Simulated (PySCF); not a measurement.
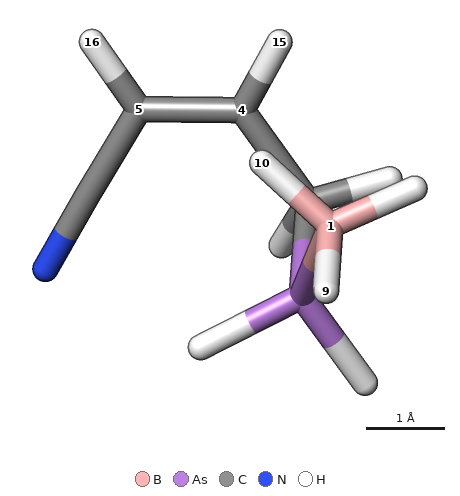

**Figure 1.** The structure as given in the input (stick view, seen at a tilt; atoms are numbered from 1 in the order of the input). Bond lengths as drawn: As–B 2.06 Å, As–C 1.99 Å, As–H 1.48 to 1.49 Å, B–H 1.19 Å, C–C 1.34 to 1.48 Å, C–H 1.08 to 1.09 Å and C–N 1.15 Å.

# Run report: C4H9AsBN, NMR shielding calculation

C4H9AsBN, computed with GIAO PBE0/pcSseg-1 NMR shielding, non-relativistic, gas phase (PySCF 2.14.0).

The geometry comes from this level: GFN2-xTB. Figures and captions count atoms from 1; the log counts them from 0 in places.

## Input file
```
{"job": {"kind": "nmr", "xc": "PBE0", "basis": "pcSseg-1"}, "charge": 0, "multiplicity": 1}
B     -2.478635     0.479807    -0.087062
As    -0.979872    -0.852049    -0.550048
C      0.528579    -0.893769     0.747494
C      1.000742     0.493482     0.965775
C      1.860222     1.115983     0.150185
C      2.400094     0.469434    -0.975948
N      2.821606    -0.076080    -1.894340
H     -2.820644     0.136425     1.002222
H     -3.313558     0.374469    -0.922659
H     -1.893112     1.520929    -0.102647
H     -1.170009    -2.328247    -0.672690
H     -0.194907    -0.741436    -1.803773
H      1.314503    -1.527251     0.331294
H      0.152923    -1.330797     1.678169
H      0.586107     1.031989     1.808722
H      2.178361     2.136055     0.313896
```

The first line tells a small driver script what to run in PySCF; the rest is the geometry in Å.

Launched with:
```bash
OMP_NUM_THREADS=1 python <driver script> task.json out
```

## Log
```
coarse grid: 60600 points
cycle   1  E = -2472.3166862561  dE = -3.678e-02  |g| = 8.877e-01  |ddm| = 3.705e+00
cycle   2  E = -2472.1992767631  dE =  1.174e-01  |g| = 1.077e+00  |ddm| = 1.470e+00
cycle   3  E = -2472.3796794101  dE = -1.804e-01  |g| = 4.195e-01  |ddm| = 1.058e+00
cycle   4  E = -2472.4162391488  dE = -3.656e-02  |g| = 8.707e-02  |ddm| = 3.130e-01
cycle   5  E = -2472.4176380173  dE = -1.399e-03  |g| = 1.126e-02  |ddm| = 8.223e-02
cycle   6  E = -2472.4176629788  dE = -2.496e-05  |g| = 4.089e-03  |ddm| = 1.618e-02
cycle   7  E = -2472.4176672381  dE = -4.259e-06  |g| = 1.529e-03  |ddm| = 4.733e-03
final grid: 128456 points
cycle   8  E = -2472.4176812694  dE =  1.319e-06  |g| = 2.719e-03  |ddm| = 4.253e-03
cycle   9  E = -2472.4176762703  dE =  4.999e-06  |g| = 5.118e-03  |ddm| = 6.671e-03
cycle  10  E = -2472.4176832477  dE = -6.977e-06  |g| = 4.117e-04  |ddm| = 4.300e-03
cycle  11  E = -2472.4176832847  dE = -3.699e-08  |g| = 8.565e-05  |ddm| = 3.237e-04
cycle  12  E = -2472.4176832865  dE = -1.785e-09  |g| = 1.285e-05  |ddm| = 8.489e-05
cycle  13  E = -2472.4176832865  dE = -4.093e-11  |g| = 1.735e-06  |ddm| = 1.122e-05
```

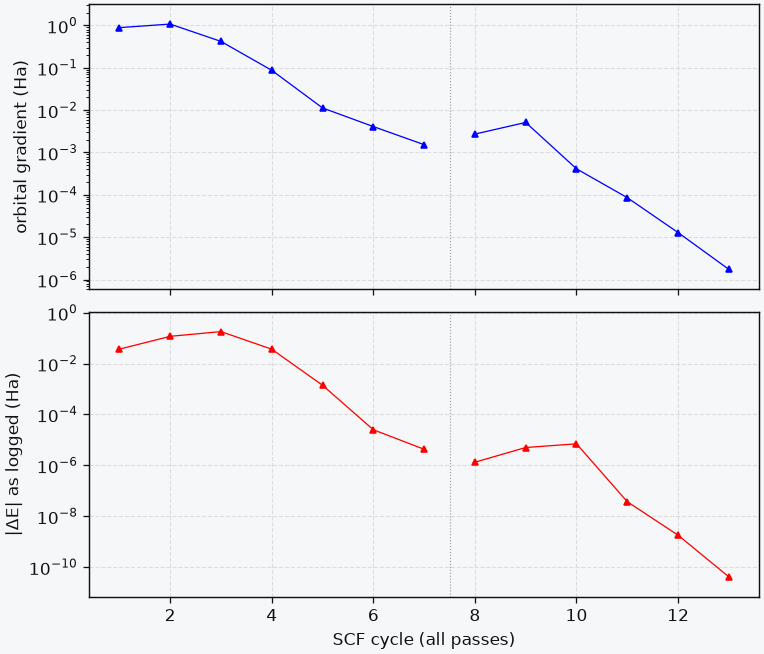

**Figure 2.** Convergence of the self-consistent field: orbital gradient and size of the energy change against the SCF cycle. The dotted line marks the change from a coarse to the final integration grid. The first 7 cycles use a coarse grid, the final grid takes over at cycle 8, and the field converges after 13 cycles in all.

```
converged SCF energy = -2472.4176832865

GIAO shielding tensors (ppm)
atom      isotropic    diamagn.    paramagn.     s11        s22        s33       span
  0 B      145.172     189.807     -44.635    134.283    142.023    159.210     24.927
  1 As    1521.625    2880.163   -1358.539   1390.066   1475.734   1699.074    309.008
  2 C      160.631     252.533     -91.902    136.999    171.637    173.258     36.259
  3 C       24.258     256.460    -232.202   -110.479     15.251    168.002    278.480
  4 C       77.910     255.056    -177.146    -28.165    103.483    158.412    186.577
  5 C       66.004     262.702    -196.699    -49.318    -45.209    292.539    341.858
  6 N      -67.500     340.333    -407.833   -217.797   -187.402    202.697    420.494
  7 H       30.452      29.532       0.919     26.599     28.502     36.253      9.654
  8 H       30.452      29.070       1.382     26.314     28.305     36.739     10.425
  9 H       30.376      30.141       0.235     25.959     29.653     35.516      9.557
 10 H       27.171      30.702      -3.531     20.092     21.935     39.487     19.395
 11 H       26.651      33.043      -6.392     18.382     23.248     38.321     19.939
 12 H       28.071      32.648      -4.577     24.025     25.640     34.548     10.523
 13 H       29.066      31.106      -2.040     24.417     26.757     36.024     11.607
 14 H       24.466      31.647      -7.181     21.589     24.130     27.680      6.091
 15 H       26.124      28.404      -2.280     23.013     26.011     29.347      6.334
```

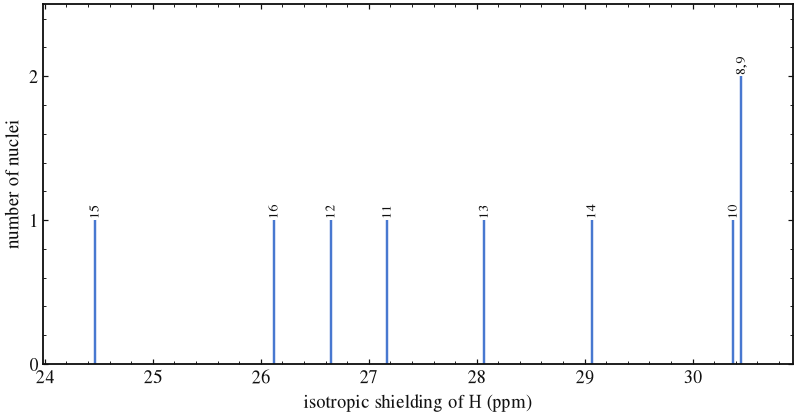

**Figure 3.** Isotropic shieldings of the hydrogen nuclei in this fixed geometry, labelled by atom number; shielding grows to the right, so chemical shift grows to the left. The least shielded is H15 (24.5 ppm), the most shielded H9 (30.5 ppm).

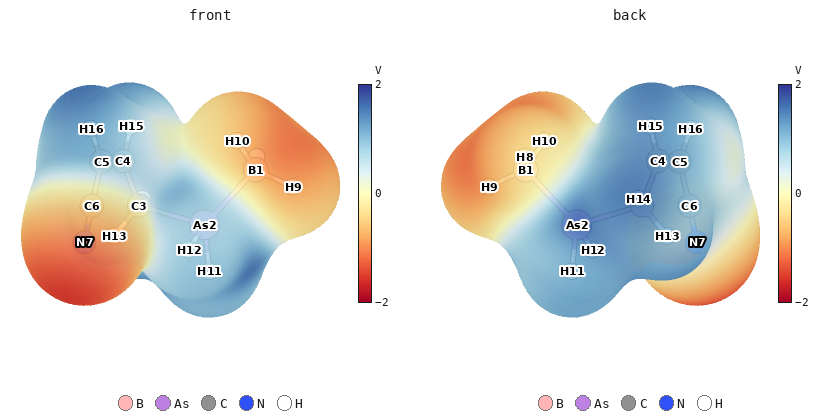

**Figure 4.** The electrostatic potential painted on the density surface at 0.002 e/bohr³, seen at a tilt and from behind; red is negative and blue positive. A positive charge is drawn to the negative regions and a negative charge to the positive ones. Its dipole moment is 3.18 D.

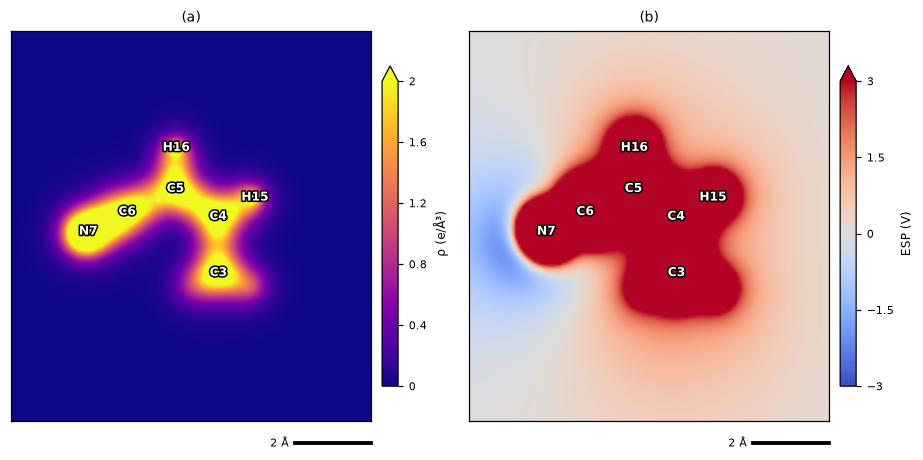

**Figure 5.** (a) total electron density; (b) electrostatic potential on the plane of atoms C4, C5 and H16. Atoms in the plane: C, N and H. C–C (1.34 Å): ρ at the midpoint is about 2.3 e/Å³. C–H (1.08 Å): ρ at the midpoint is about 2 e/Å³. C–C (1.41 Å): ρ is about 2 e/Å³ halfway. C–C (1.48 Å): ρ is about 1.8 e/Å³ halfway.

## Summary

| quantity | value |
| --- | --- |
| outcome | converged |
| total energy | −2472.417683 hartree |
| HOMO | −8.17 eV |
| LUMO | −2.05 eV |
| dipole moment | 3.18 D |
| isotropic shielding, B | 145.2 ppm |
| isotropic shielding, As | 1521.6 ppm |
| isotropic shielding, C | 24.3 to 160.6 ppm |
| isotropic shielding, N | −67.5 ppm |
| isotropic shielding, H | 24.5 to 30.5 ppm |
| hardware | 1 CPU thread, shared host |
| wall time | 40 s |
| peak memory | 0.77 GiB |

Spin–orbit coupling is left out, which matters for the heavy atoms.

Hardware: one thread of Arm Neoverse V1. The machine was shared with other jobs.
